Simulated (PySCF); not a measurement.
# Geometry relaxation of C5H10O2

The run: geometry relaxation of C5H10O2. Method and program: PBE0-D3(BJ)/def2-SVP geometry optimisation from a GFN2-xTB Hessian, gas phase (PySCF 2.14.0).

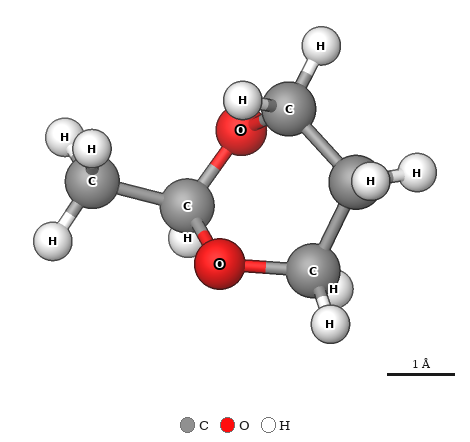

The input geometry (ball-and-stick view, seen at a tilt). Bond lengths as drawn: C–C 1.53 to 1.54 Å, C–H 1.09 to 1.11 Å and C–O 1.40 to 1.41 Å.

### Input
```
{"job": {"kind": "geom", "xc": "PBE0", "basis": "def2-SVP", "d3": "d3bj", "grid": 1, "maxiter": 40}, "charge": 0, "multiplicity": 1}
C      2.078012     0.610107     0.733577
C      1.016914     0.349412    -0.333229
O     -0.069631     1.195316    -0.074070
C     -1.237005     0.779402    -0.751850
C     -1.732332    -0.565392    -0.190889
C     -0.506089    -1.286142     0.392056
O      0.639700    -1.011174    -0.385973
H      2.941686    -0.019698     0.544824
H      2.365894     1.655959     0.703018
H      1.673008     0.384510     1.716163
H      1.433145     0.560435    -1.338167
H     -1.967180     1.575883    -0.604681
H     -1.019525     0.684734    -1.825528
H     -2.472192    -0.413469     0.594352
H     -2.181674    -1.154346    -0.989610
H     -0.344063    -0.963733     1.429134
H     -0.625664    -2.369774     0.370966
```

The first line tells a small driver script what to run in PySCF; the rest is the geometry in Å.

Run on 1 CPU thread, shared host.

Command:
```bash
OMP_NUM_THREADS=1 python <driver script> task.json out
```

### Log
```
step      E/eV     max force
  0     -9424.47617   0.9949
  1     -9424.50786   0.1958
  2     -9424.50794   0.1081
  3     -9424.51064   0.0767
  4     -9424.51044   0.0661
  5     -9424.51088   0.0114
```

### Trajectory as extended XYZ (Å, eV, eV/Å), 6 frames, from step=0 to step=5
```
17
Properties=species:S:1:pos:R:3:forces:R:3 step=0 energy=-9424.47617
C     2.0780    0.6101    0.7336   -0.7140  -0.1980  -0.6640
C     1.0169    0.3494   -0.3332    0.3500   0.0590   0.2790
O    -0.0696    1.1953   -0.0741    0.0360  -0.3540   0.0400
C    -1.2370    0.7794   -0.7518    0.2420  -0.2360   0.2750
C    -1.7323   -0.5654   -0.1909    0.8110   0.2520   0.0220
C    -0.5061   -1.2861    0.3921    0.0100   0.3210  -0.3630
O     0.6397   -1.0112   -0.3860   -0.2310   0.2630   0.0490
H     2.9417   -0.0197    0.5448    0.3750  -0.2310  -0.0670
H     2.3659    1.6560    0.7030    0.1720   0.4560   0.0300
H     1.6730    0.3845    1.7162   -0.1460  -0.0850   0.4360
H     1.4331    0.5604   -1.3382   -0.0220   0.0380  -0.0830
H    -1.9672    1.5759   -0.6047   -0.2230   0.1880  -0.0820
H    -1.0195    0.6847   -1.8255   -0.0400   0.0310  -0.2500
H    -2.4722   -0.4135    0.5944   -0.3120   0.0030   0.2440
H    -2.1817   -1.1543   -0.9896   -0.2210  -0.2020  -0.2470
H    -0.3441   -0.9637    1.4291   -0.0180  -0.0320   0.2650
H    -0.6257   -2.3698    0.3710   -0.0690  -0.2750   0.1160
17
Properties=species:S:1:pos:R:3:forces:R:3 step=1 energy=-9424.50786
C     2.0951    0.6066    0.7023    0.1140   0.0070   0.1590
C     1.0151    0.3441   -0.3159   -0.0870  -0.0390  -0.0890
O    -0.0737    1.1673   -0.0203    0.0150   0.0280  -0.0620
C    -1.2257    0.7835   -0.7365   -0.0210   0.0410  -0.0430
C    -1.7234   -0.5726   -0.2218   -0.1300  -0.0620   0.0670
C    -0.5244   -1.2709    0.4195   -0.0360  -0.0810   0.0580
O     0.6313   -1.0165   -0.3414    0.0450   0.0400   0.0020
H     2.9940    0.0161    0.4626   -0.1090   0.0540   0.0200
H     2.3568    1.6770    0.7127   -0.0170  -0.0890  -0.0170
H     1.7424    0.3264    1.7103    0.0400   0.0350  -0.1240
H     1.3810    0.5573   -1.3453   -0.0200  -0.0080   0.0700
H    -1.9704    1.5812   -0.5978    0.0380  -0.0230   0.0070
H    -0.9966    0.7289   -1.8206    0.0100   0.0020   0.0680
H    -2.5323   -0.4540    0.5236    0.1130  -0.0160  -0.1010
H    -2.1296   -1.1716   -1.0556    0.0520   0.0490   0.0750
H    -0.3973   -0.9261    1.4650   -0.0090  -0.0150  -0.0720
H    -0.6495   -2.3647    0.4494    0.0020   0.0770  -0.0170
17
Properties=species:S:1:pos:R:3:forces:R:3 step=2 energy=-9424.50794
C     2.0707    0.6094    0.7222    0.0890   0.0540   0.0290
C     1.0163    0.3622   -0.3277   -0.0410  -0.0030  -0.0210
O    -0.0772    1.1854   -0.0483    0.0100   0.0200   0.0200
C    -1.2294    0.7761   -0.7465   -0.0390   0.0300  -0.0210
C    -1.7184   -0.5647   -0.1891   -0.0480   0.0020  -0.0650
C    -0.5018   -1.2850    0.3877    0.0350  -0.0010   0.0490
O     0.6348   -0.9939   -0.3900    0.0060  -0.0420   0.0110
H     2.9263   -0.0592    0.5543   -0.0070   0.0180  -0.0100
H     2.4159    1.6540    0.6809   -0.0370  -0.0490   0.0060
H     1.6592    0.4216    1.7246    0.0000  -0.0160   0.0030
H     1.4100    0.5898   -1.3403    0.0140  -0.0030  -0.0150
H    -1.9775    1.5742   -0.6292    0.0300  -0.0280   0.0040
H    -1.0037    0.6881   -1.8272    0.0000  -0.0050   0.0040
H    -2.4757   -0.4213    0.5962   -0.0260   0.0070   0.0300
H    -2.1849   -1.1586   -0.9907    0.0010   0.0080  -0.0050
H    -0.3474   -0.9892    1.4425    0.0060   0.0080  -0.0150
H    -0.6243   -2.3769    0.3706    0.0070   0.0000  -0.0030
17
Properties=species:S:1:pos:R:3:forces:R:3 step=3 energy=-9424.51064
C     2.0816    0.6082    0.7157   -0.0560  -0.0120  -0.0510
C     1.0161    0.3508   -0.3241    0.0270   0.0120   0.0290
O    -0.0725    1.1793   -0.0442   -0.0100  -0.0090   0.0150
C    -1.2273    0.7797   -0.7453    0.0120  -0.0100   0.0130
C    -1.7221   -0.5661   -0.2016    0.0370   0.0160  -0.0060
C    -0.5131   -1.2789    0.4034    0.0080   0.0210  -0.0210
O     0.6334   -1.0065   -0.3666   -0.0070  -0.0060  -0.0040
H     2.9645   -0.0069    0.5038    0.0440  -0.0290  -0.0090
H     2.3675    1.6681    0.7089    0.0150   0.0450  -0.0020
H     1.7017    0.3579    1.7156   -0.0150  -0.0130   0.0450
H     1.4031    0.5681   -1.3417    0.0040   0.0010  -0.0200
H    -1.9700    1.5788   -0.6173   -0.0100   0.0090  -0.0040
H    -1.0016    0.7018   -1.8260    0.0000   0.0000  -0.0190
H    -2.4973   -0.4295    0.5671   -0.0330   0.0030   0.0240
H    -2.1633   -1.1619   -1.0144   -0.0140  -0.0160  -0.0240
H    -0.3695   -0.9606    1.4519    0.0010   0.0060   0.0260
H    -0.6381   -2.3701    0.4048   -0.0020  -0.0200   0.0070
17
Properties=species:S:1:pos:R:3:forces:R:3 step=4 energy=-9424.51044
C     2.0938    0.6087    0.7053   -0.0150  -0.0120   0.0050
C     1.0134    0.3461   -0.3166    0.0120  -0.0070  -0.0030
O    -0.0742    1.1709   -0.0237    0.0040  -0.0040  -0.0240
C    -1.2281    0.7844   -0.7347    0.0060  -0.0070  -0.0070
C    -1.7231   -0.5741   -0.2200   -0.0210  -0.0140   0.0380
C    -0.5222   -1.2741    0.4164   -0.0220  -0.0110  -0.0080
O     0.6334   -1.0141   -0.3439   -0.0050   0.0200   0.0050
H     2.9773   -0.0040    0.4803   -0.0090   0.0010   0.0010
H     2.3767    1.6706    0.6939    0.0030   0.0070  -0.0030
H     1.7303    0.3561    1.7128    0.0050   0.0030  -0.0130
H     1.3836    0.5599   -1.3426   -0.0100  -0.0020   0.0200
H    -1.9712    1.5807   -0.5913   -0.0050   0.0050   0.0000
H    -1.0009    0.7301   -1.8177    0.0000   0.0020   0.0190
H    -2.5279   -0.4580    0.5261    0.0460  -0.0070  -0.0470
H    -2.1282   -1.1705   -1.0537    0.0200   0.0180   0.0330
H    -0.3940   -0.9344    1.4615   -0.0060  -0.0060  -0.0150
H    -0.6458   -2.3663    0.4380   -0.0040   0.0130  -0.0010
17
Properties=species:S:1:pos:R:3:forces:R:3 step=5 energy=-9424.51088
C     2.0878    0.6084    0.7097    0.0080   0.0010   0.0080
C     1.0147    0.3486   -0.3196   -0.0070  -0.0010  -0.0060
O    -0.0736    1.1750   -0.0329    0.0020   0.0010   0.0020
C    -1.2274    0.7821   -0.7396   -0.0010   0.0020   0.0000
C    -1.7222   -0.5702   -0.2110    0.0020   0.0010   0.0000
C    -0.5183   -1.2763    0.4106    0.0000   0.0000   0.0030
O     0.6330   -1.0101   -0.3541    0.0020  -0.0010  -0.0010
H     2.9721   -0.0049    0.4895   -0.0050   0.0010   0.0010
H     2.3720    1.6703    0.7014    0.0000  -0.0040  -0.0020
H     1.7180    0.3552    1.7144    0.0010   0.0010  -0.0040
H     1.3918    0.5641   -1.3420    0.0000  -0.0010   0.0010
H    -1.9710    1.5797   -0.6047    0.0020   0.0000   0.0000
H    -1.0003    0.7165   -1.8214    0.0010   0.0000  -0.0020
H    -2.5137   -0.4445    0.5445   -0.0040   0.0000   0.0020
H    -2.1436   -1.1666   -1.0349   -0.0010  -0.0020  -0.0030
H    -0.3834   -0.9472    1.4577    0.0000   0.0010   0.0010
H    -0.6429   -2.3680    0.4227    0.0000   0.0000   0.0000
```

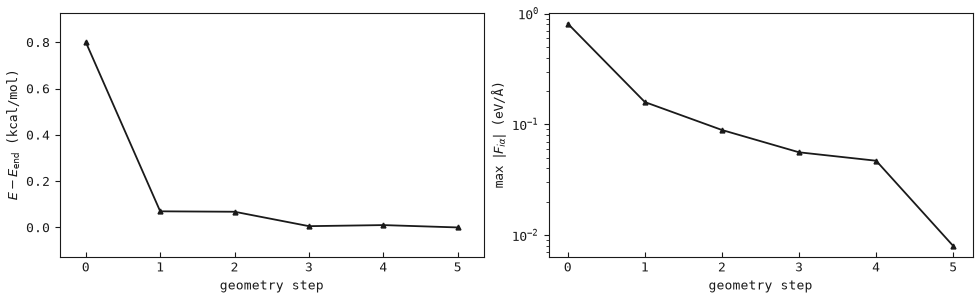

Progress of the relaxation, step by step (steps are counted from 0).

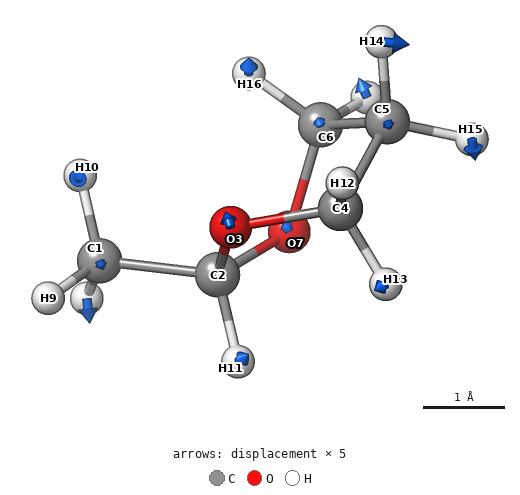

The starting structure with the displacements as blue arrows, magnified 5 times (ball-and-stick view, seen at a tilt). The two geometries are laid on each other by the best rigid fit. After 5 geometry steps the energy has fallen by 0.80 kcal/mol. The largest force component goes from 0.81 to 0.008 eV/Å. H14 moves most after the best rigid fit: 0.072 Å. By element the largest moves are H 0.072 Å, O 0.046 Å, C 0.026 Å. Among the contacts that change: C1–C2 1.527 → 1.509 Å, C1–H10 1.086 → 1.100 Å, C4–H13 1.100 → 1.107 Å, C4–C5 1.539 → 1.534 Å. (Atoms are counted from 1 in the order of the input.)

### Summary

| quantity | value |
| --- | --- |
| outcome | converged |
| total energy | −346.344390 hartree |
| wall time | 48 s |
| peak memory | 0.59 GiB |

Hardware: one thread of Arm Neoverse V2. The machine was shared with other jobs.
